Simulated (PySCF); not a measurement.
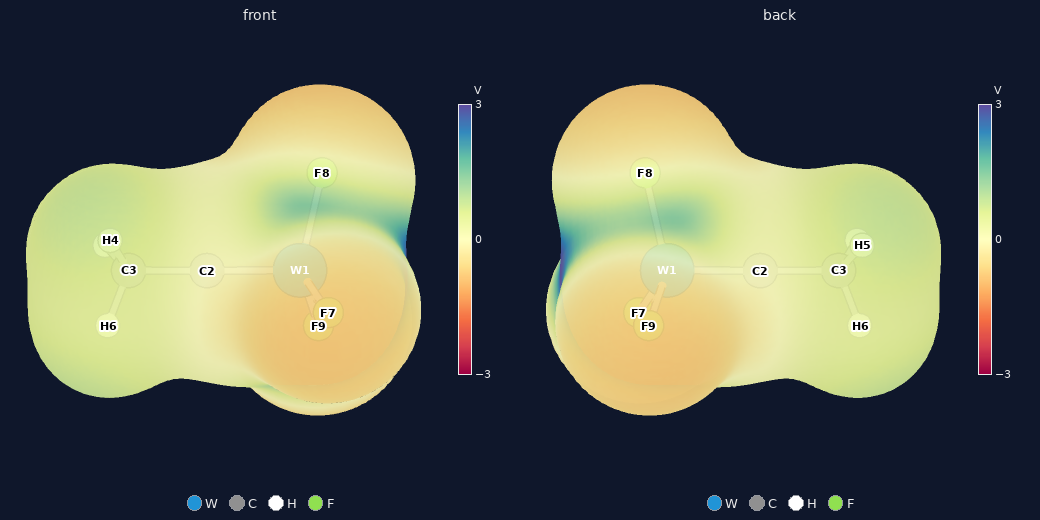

The picture shows: C2H3F3W. The molecular electrostatic potential painted on the density surface at 0.001 e/bohr³, seen from the front and from behind; red is negative and blue positive.

Geometry: PBE0-D3(BJ)/def2-SVP; core potentials replace the inner electrons of W.

Computed with PySCF, CAM-B3LYP/def2-SVPD, SCF density, gas phase, scalar-relativistic core potentials on the heavy atoms.

```xyz
9

W    -0.0039    0.0112   -1.6032
C     0.0042   -0.0030    0.1334
C     0.0049   -0.0112    1.5984
H     0.5367    0.8688    1.9954
H    -1.0254    0.0070    1.9897
H     0.5020   -0.9152    1.9863
F     1.8159    0.0219   -2.0460
F    -0.9257    1.5897   -2.0122
F    -0.9087   -1.5691   -2.0417
```

Describe the electrostatic potential map.

The most negative region (about −0.8 V) lies over F7, F8 and F9, the most positive (about +2.8 V) over W1.

What dipole moment does the calculation give?

Its dipole moment is 1.51 D.

Cost: the TDDFT CAM-B3LYP/def2-SVPD run behind this (9 atoms in its input) took 1.7 min (wall time) on one thread (processor not recorded).
